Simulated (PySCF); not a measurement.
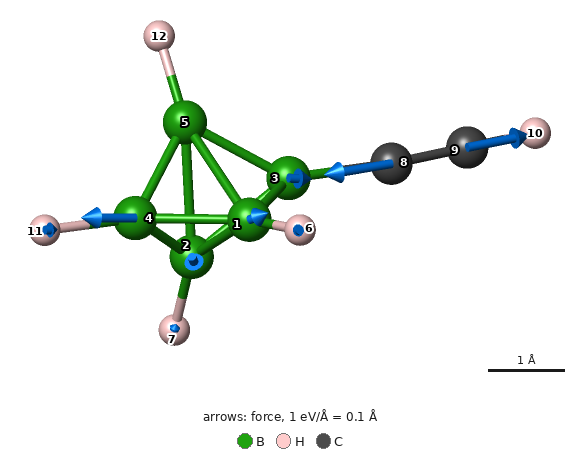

Starting geometry of C₂H₅B₅ (charge −2) with the computed forces as blue arrows. The picture is a ball-and-stick view, seen at a tilt.

The start comes from GFN2-xTB. Its atoms were then displaced at random by about 0.03 Å.

All numbers below come from PySCF, PBE0-D3(BJ)/def2-SVP geometry optimisation, gas phase. 

What follows when this structure is relaxed?

Answer. It isn't relaxed: the largest force vector, on C8, is 10.36 eV/Å. The final displacements follow the starting forces only in part (cosine between the two patterns 0.57). The largest move after the best rigid fit is that of B4, 0.17 Å. By element the largest moves are B 0.17 Å, C 0.09 Å, H 0.09 Å. Near-neighbour distances that change, for instance: B4–H11 1.404 → 1.225 Å, B2–B4 1.535 → 1.679 Å, B1–B4 1.548 → 1.681 Å, C8–C9 1.155 → 1.238 Å. Among the angles between lasting bonds that change: B5–B4–H11 132.7° → 140.9°, B1–B4–B5 73.1° → 65.6°, B2–B1–H6 157.4° → 150.1°. Over 12 geometry steps the energy falls by 31.1 kcal/mol.

Limits of the set-up: the basis has no diffuse functions, which an anion needs.

Cost: a run of the PBE0-D3(BJ)/def2-SVP geometry optimisation behind this (12 atoms in its input) took 1.8 min on one thread of Arm Neoverse N1, with a peak memory of 0.48 GiB. The host was shared with other jobs.
